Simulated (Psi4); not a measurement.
# C2H3B (SMILES BC#C), step by step

We compute a geometry optimisation (PBE0/cc-pVDZ), then the harmonic vibrations, then the energy (CCSD(T)/cc-pVDZ) of C2H3B. 

The calculation is run with Psi4 1.11.

## (1) The molecule

C2H3B: 6 atoms, total charge 0, spin state singlet. As SMILES, `BC#C`. The coordinates come from a PBE0-D4/def2-TZVP relaxation. The run starts from this shape.

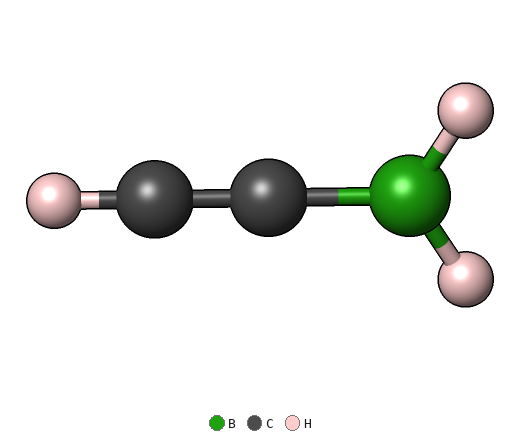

The structure, seen from a chosen angle (boron green, carbon dark grey, hydrogen pink).

## (2) A structure relaxation at PBE0/cc-pVDZ (density fitting) (run 1)

The input, c2h3b.xyz:

```xyz
6
C2H3B
B     -0.830400     0.647300    -0.394300
C      0.278600    -0.224100     0.117900
C      1.172700    -0.926600     0.530500
H     -1.756200     0.156700    -0.965700
H     -0.783300     1.828200    -0.228600
H      1.960800    -1.545600     0.894000
```

The input, run.py:

```python
import psi4

psi4.set_memory(1600000000)
psi4.set_num_threads(1)
psi4.set_output_file('psi4.out', False)

with open('c2h3b.xyz') as f:
    atoms = ''.join(f.readlines()[2:])
molecule = psi4.geometry('0 1\n' + atoms + '')

psi4.set_options(dict(geom_maxiter=60))

result = psi4.optimize("pbe0/cc-pVDZ")
print('E =', round(result, 9))
print(molecule.to_string(dtype='xyz', units='Angstrom'))
```

Started as:

```sh
$ python run.py
```

psi4.out:

```text
Psi4 1.11 release

gradient() will perform analytic gradient computation.

   => Loading Basis Set <=

    Name: CC-PVDZ
    Role: ORBITAL
    Keyword: BASIS

         ---------------------------------------------------------
                                   SCF
                              RKS Reference
                        1 Threads,   1525 MiB Core
         ---------------------------------------------------------

  ==> Geometry <==

    Molecular point group: c1
    Full point group: C1

    Geometry (in Angstrom), charge = 0, multiplicity = 1:

[... 148 lines left out ...]
   @DF-RKS iter   1:  -102.49626014084446   -6.41152e-01   8.16969e-03 DIIS/ADIIS
[... 45 lines left out ...]
    Nuclear Repulsion Energy =             46.7381231438852396
[... 156 lines left out ...]
	  Convergence Criteria     1.00e-06 *    3.00e-04 *             o    1.20e-03 *             o~
[... 158 lines left out ...]
  @DF-RKS Final Energy:  -102.64001639885306
[... 127 lines left out ...]
	   Step    Total Energy     Delta E     Max Force     RMS Force      Max Disp      RMS Disp
[... 122 lines left out ...]
    Nuclear Repulsion Energy =             46.3735538074276548
[... 125 lines left out ...]
	  Convergence Criteria     1.00e-06 *    3.00e-04 *             o    1.20e-03 *             o
[... 4 lines left out ...]
Next Geometry in Ang
	Fragment 1 (Ang)

	    B  -1.0389337188   0.8162640673  -0.4796117891
	    C   0.0750907671  -0.0590121597   0.0347536720
	    C   0.9781598429  -0.7685147368   0.4515020856
	    H  -1.9737711372   0.3206708791  -1.0566914613
	    H  -0.9911449707   2.0088461543  -0.3122267273
	    H   1.7722962895  -1.3923581200   0.8179515484

    Final optimized geometry and variables:
    Molecular point group: c1
    Full point group: C1

    Geometry (in Angstrom), charge = 0, multiplicity = 1:

    B           -1.038916731440     0.816253436773    -0.479602640690
    C            0.075115940517    -0.059025759388     0.034764558321
    C            0.978199574499    -0.768552401250     0.451519403303
    H           -1.973820489042     0.320749413340    -1.056709555179
    H           -0.991234014126     2.008875179317    -0.312272684559
    H            1.772352792353    -1.392403784613     0.817978247076

[set-up sections that repeat, and orbital energies of the middle runs, are left out above]
```

The script printed:

```text
Interior angle of 180.0 for bend B([0, 2, 5]) can't work in good torsion
Interior angle of 180.0 for bend B([0, 2, 5]) can't work in good torsion
Optimizer: Optimization complete!
E = -102.640020004
6
0 1 BC2H3
B                    -1.038916731440     0.816253436773    -0.479602640690
C                     0.075115940517    -0.059025759388     0.034764558321
C                     0.978199574499    -0.768552401250     0.451519403303
H                    -1.973820489042     0.320749413340    -1.056709555179
H                    -0.991234014126     2.008875179317    -0.312272684559
H                     1.772352792353    -1.392403784613     0.817978247076
```

Run time: 30 s. Hardware: 1 thread of AMD EPYC, shared host; peak memory 0.46 GiB.

Steps, from the record of the run:

| step | energy from the first frame kept (eV) | largest force (eV/Å) |
| --- | --- | --- |
| 0 | 0.0000 | 1.0545 |
| 1 | -0.0133 | 0.0920 |
| 2 | -0.0134 | 0.0026 |

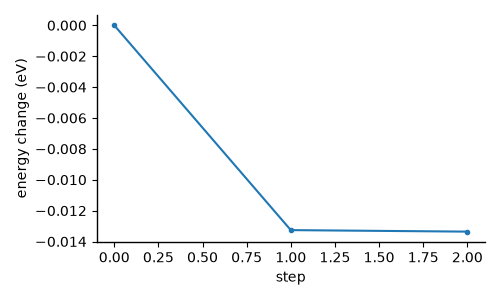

Energy along the run.

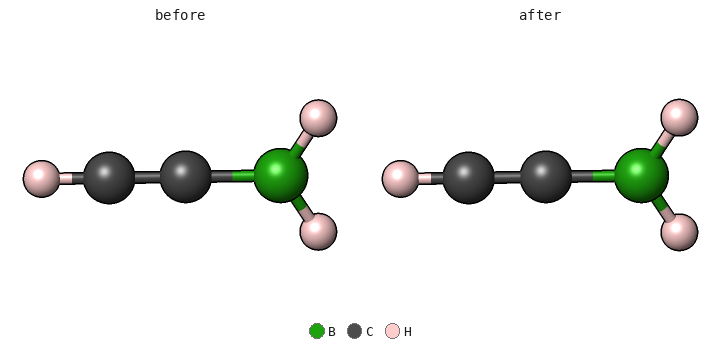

Before and after, at one scale.

After the run. Bond lengths: B1–C2 1.507 Å, C2–C3 1.222 Å, B1–H4 1.205 Å, B1–H5 1.205 Å, C3–H6 1.074 Å. Angles: B1–C2–C3 180.0°, C2–B1–H4 119.9°, C2–B1–H5 119.9°, C2–C3–H6 180.0°, H4–B1–H5 120.3°.

## (3) The harmonic vibrations at PBE0/cc-pVDZ (density fitting) (run 2)

The input, c2h3b.inp:

```
memory 1600 MB

molecule {
  0 1
  B     -0.836716     0.652202    -0.397116
  C      0.277316    -0.223077     0.117251
  C      1.180400    -0.932604     0.534006
  H     -1.771620     0.156698    -0.974223
  H     -0.789034     1.844824    -0.229786
  H      1.974553    -1.556455     0.900464
  symmetry c1
}

set {
  reference rks
  t 298.15
  rotational_symmetry_number 2
}

result, w = freq("pbe0/cc-pVDZ", return_wfn=True)
```

Started as:

```sh
$ psi4 -n 1 c2h3b.inp c2h3b.out
```

c2h3b.out:

```text
Psi4 1.11 release

         ----------------------------------------------------------
                                   FINDIF
         ----------------------------------------------------------

[... 632 lines left out ...]
   @DF-RKS iter   2:  -102.47476652312987    2.53167e-02   9.06831e-03 ADIIS/DIIS
[... 758 lines left out ...]
   @DF-RKS iter  11:  -102.64001966672285   -1.56319e-13   7.13801e-10 DIIS
[... 788 lines left out ...]
    Empirical Dispersion Energy =           0.0000000000000000
[... 880 lines left out ...]
   @DF-RKS iter   2:  -102.47569347294828    2.46848e-02   9.04285e-03 ADIIS/DIIS
[... 775 lines left out ...]
   @DF-RKS iter  11:  -102.64001856177995   -6.11067e-13   6.38047e-10 DIIS
[... 783 lines left out ...]
    VV10 Nonlocal Energy =                  0.0000000000000000
[... 955 lines left out ...]
    Translational S                         36.836 [cal/(mol K)]      154.123 [J/(mol K)]       0.05870251 [mEh/K] (mol. weight = 38.0328 [u], P = 101325.00 [Pa])
[... 49 lines left out ...]
  Gibbs free energy, G = H - T * S
    Electronic contrib to G beyond E_e       0.000 [kcal/mol]        0.000 [kJ/mol]       0.00000000 [Eh]
    Translational contrib to G              -9.502 [kcal/mol]      -39.755 [kJ/mol]      -0.01514169 [Eh]
    Rotational contrib to G                 -4.797 [kcal/mol]      -20.069 [kJ/mol]      -0.00764395 [Eh]
    Vibrational contrib to G                23.764 [kcal/mol]       99.428 [kJ/mol]       0.03787012 [Eh]
  Correction G                               9.466 [kcal/mol]       39.604 [kJ/mol]       0.01508448 [Eh]
  Total G, Gibbs energy at  298.15 [K]                                                 -102.62493552 [Eh]
  *** Absolute Gibbs energy, not a free energy of formation ***

    Psi4 run time: 0:05:20.36

[set-up sections that repeat, and orbital energies of the middle runs, are left out above]
```

The script printed:

```text
Warning: used thermodynamics relations inappropriate for low-frequency modes: ['262.3192' '297.7657']
```

Wall time 5.4 min (1 thread of AMD EPYC, shared host); peak memory 0.46 GiB.

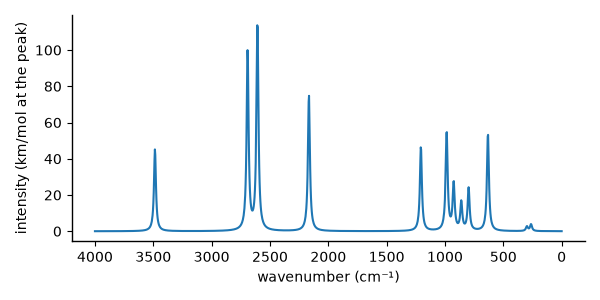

Harmonic infrared spectrum, unscaled, lines broadened by 10 cm⁻¹.

## (4) A single-point energy at CCSD(T)/cc-pVDZ (run 3)

The input, calc.inp:

```
memory 1600 mb

molecule {
  B     -0.836716     0.652202    -0.397116
  C      0.277316    -0.223077     0.117251
  C      1.180400    -0.932604     0.534006
  H     -1.771620     0.156698    -0.974223
  H     -0.789034     1.844824    -0.229786
  H      1.974553    -1.556455     0.900464
}

set basis cc-pVDZ
set scf_type pk
set freeze_core true

energy_value = energy("ccsd(t)")
print_variables()
```

Started as:

```sh
$ psi4 -n 1 calc.inp calc.out
```

calc.out:

```text
Psi4 1.11 release

   => Loading Basis Set <=

    Name: CC-PVDZ
    Role: ORBITAL
    Keyword: BASIS

         ---------------------------------------------------------
                                   SCF
                              RHF Reference
                        1 Threads,   1525 MiB Core
         ---------------------------------------------------------

  ==> Geometry <==

    Molecular point group: c1
    Full point group: C1

    Geometry (in Angstrom), charge = 0, multiplicity = 1:

[... 88 lines left out ...]
   @RHF iter SAD:  -100.89684780240870   -1.00897e+02   0.00000e+00
[... 7 lines left out ...]
   @RHF iter   8:  -102.09517286824348   -7.13764e-07   1.92054e-06 DIIS
[... 36 lines left out ...]
    One-Electron Energy =                -227.8691040100751479
[... 112 lines left out ...]
	Nuclear Rep. energy          =     46.37355344617775
[... 82 lines left out ...]
    Opposite-spin MP2 correlation energy      =   -0.254984776338235
[... 8 lines left out ...]
    CCSD correlation energy                   =   -0.359434896276473
[... 62 lines left out ...]
  "SCF TOTAL ENERGY"                      =>    -102.095172918655
[... 2 lines left out ...]
  Array Variable Map:
  ----------------------------------------------------------------------------
  "CURRENT DIPOLE"                        =>       0.262024128474 ... 0.120918719098 1 by 3
  "SCF DIPOLE"                            =>       0.262024128474 ... 0.120918719098 1 by 3
  "SCF TOTAL ENERGIES"                    =>    -100.896847802409 ... -102.095172918655 1 by 12

    Psi4 run time: 0:00:14.88
```

Run time: 18 s. Hardware: 1 thread of AMD EPYC, shared host; peak memory 0.27 GiB.

## (5) What came out

| quantity | value |
| --- | --- |
| run 1, PBE0/cc-pVDZ: total energy at the end | -102.64002 Eh |
| run 1, PBE0/cc-pVDZ: dipole moment | 1.04 D |
| run 1, PBE0/cc-pVDZ: HOMO energy | -7.93 eV |
| run 1, PBE0/cc-pVDZ: LUMO energy | -2.31 eV |
| run 1, PBE0/cc-pVDZ: HOMO–LUMO gap | 5.62 eV |
| run 2, PBE0/cc-pVDZ: lowest harmonic wavenumber | 262 cm⁻¹ |
| run 2, PBE0/cc-pVDZ: highest harmonic wavenumber | 3486 cm⁻¹ |
| run 2, PBE0/cc-pVDZ: zero-point energy | 101.2 kJ/mol |
| run 2, PBE0/cc-pVDZ: ideal-gas entropy at 298.15 K (symmetry number 2 as used) | 60.0 cal/(mol K) |
| run 3, CCSD(T)/cc-pVDZ: total energy | -102.46934 Eh |
| run 3, CCSD(T)/cc-pVDZ: HOMO energy (Hartree–Fock orbitals) | -10.67 eV |
| run 3, CCSD(T)/cc-pVDZ: LUMO energy (Hartree–Fock orbitals) | 1.42 eV |
| run 3, CCSD(T)/cc-pVDZ: HOMO–LUMO gap (Hartree–Fock orbitals) | 12.09 eV |
| run 3, CCSD(T)/cc-pVDZ: correlation energy (3 core orbitals frozen) | -374.2 mEh |
| run 3, CCSD(T)/cc-pVDZ: (T) correction | -14.73 mEh |
| run 3, CCSD(T)/cc-pVDZ: T1 diagnostic | 0.014 |

In words: The optimisation (run 1, PBE0/cc-pVDZ) took 3 steps and changed the energy by -0.013 eV. All 12 modes are real, so the shape is a minimum at this level. The triples (run 3, CCSD(T)/cc-pVDZ) make up 3.9 % of the correlation energy.
